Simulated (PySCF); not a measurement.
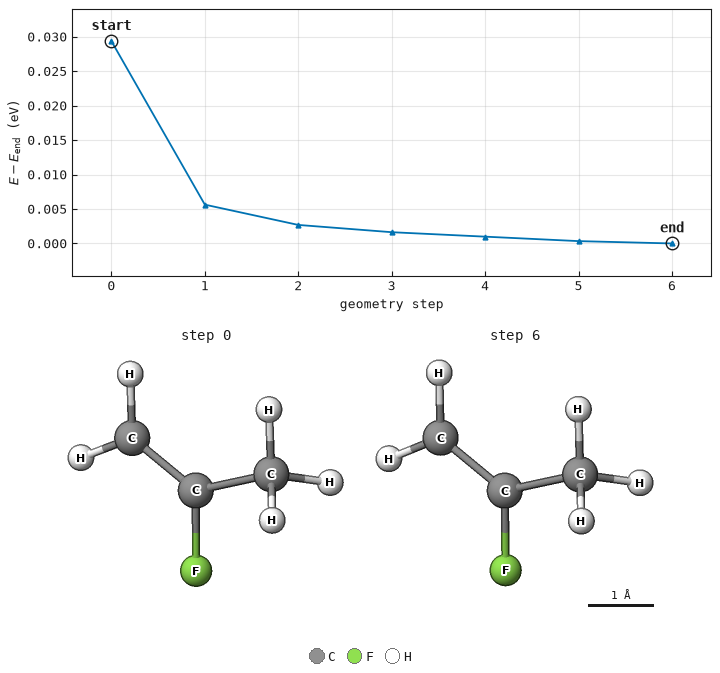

First and last geometry of a relaxation of C3H5F, with the history of the run. A ball-and-stick model, seen at a tilt.

The start comes from GFN2-xTB.

The calculation used PBE0-D3(BJ)/def2-SVP geometry optimisation, gas phase in PySCF. 

Question: Read the history and describe the run.

Answer: It converged. After 6 geometry steps the energy has fallen by 0.029 eV. The atom that moves furthest after the best rigid fit is an H atom (0.026 Å). Largest moves by element: H 0.026 Å, F 0.015 Å, C 0.011 Å. Some distances before and after: C–H 1.073 → 1.090 Å, C–F 1.357 → 1.341 Å, C–H 1.089 → 1.102 Å, C–C 1.318 → 1.330 Å.

```tsv
step	E − E(0), eV
0	0.0000
1	-0.0237
2	-0.0267
3	-0.0277
4	-0.0284
5	-0.0290
6	-0.0294
```

The PBE0-D3(BJ)/def2-SVP geometry optimisation behind this (9 atoms in its input) took 21 s of wall time on one thread of Intel Xeon Platinum 8488C, with a peak memory of 0.35 GiB. The host was shared with other jobs, which can slow a run.
